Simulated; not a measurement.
Ligand exchange: AuBr + C3H8S → AuSH + C3H7Br

Species: AuBr (bromogold), singlet; C3H8S (2-propanethiol) `CC(C)S`, singlet; AuSH `[SH][Au]`, singlet; C3H7Br (2-bromopropane) `CC(C)Br`, singlet. The partners trade Br for SH: Au–Br and C–SH bonds give way to Au–SH and C–Br.

Shapes, held fixed at every level: PBE0-D4/def2-TZVP. Flexible molecules stand in one conformer, not always the lowest. Programs: an electronic-structure code. The zero-point and thermal change to 298 K, harmonic and unscaled (PBE0-D4/def2-TZVP), is -2.3 kJ/mol.

| level | kind | ΔH(298 K) (kJ/mol) | less CCSD(T)/def2-TZVPP |
| --- | --- | --- | --- |
| HF/def2-TZVPP | Hartree–Fock | +43.2 | +37.3 |
| BHLYP-D4/def2-TZVPP | global hybrid | +21.3 | +15.4 |
| wB97X-V/def2-TZVPP | range-separated hybrid | +19.6 | +13.7 |
| MP2/def2-SVP | perturbation theory | +11.8 | +5.9 |
| MP2/def2-TZVPP | perturbation theory | -5.1 | -11.0 |
| CCSD(T)/def2-SVP | coupled cluster or CI | +18.6 | +12.7 |
| CCSD/def2-SVP | coupled cluster or CI | +22.2 | +16.3 |
| CCSD(T)/def2-TZVPP | coupled cluster or CI | +5.9 | 0.0 |

The highest level, CCSD(T)/def2-TZVPP, gives ΔH(298 K) = +5.9 kJ/mol; the levels span -5.1 to +43.2. They disagree on the sign: 7 of 8 are positive. The column of differences is taken from that level and isn't an error. No measured value is set beside it here. For atoms past krypton def2 sets carry core potentials with scalar relativity. Relativity is left out for Br. Outer-core shells of Au, Br are correlated, in sets that cover them unevenly.

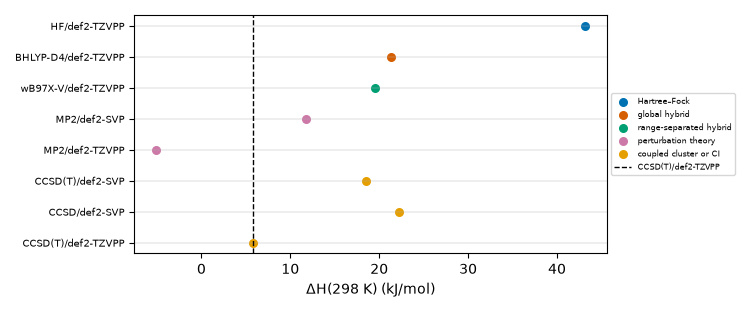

The values of the table, level by level.

Timing: 20 timed runs behind this (inputs of 2 to 12 atoms) took 0.8 s to 3.1 min of wall time each (median 4.1 s), on 2 to 4 threads of Arm Neoverse V1 (where recorded). Of these: BHLYP-D4/def2-TZVPP single point (4 runs), 0.8 to 3.2 s each; PBE0-D4/def2-TZVP vibrational analysis (4 runs), 13 s to 2.5 min each. Each time covers all that its run computed. Some hosts were shared with other jobs. The program was a development build.
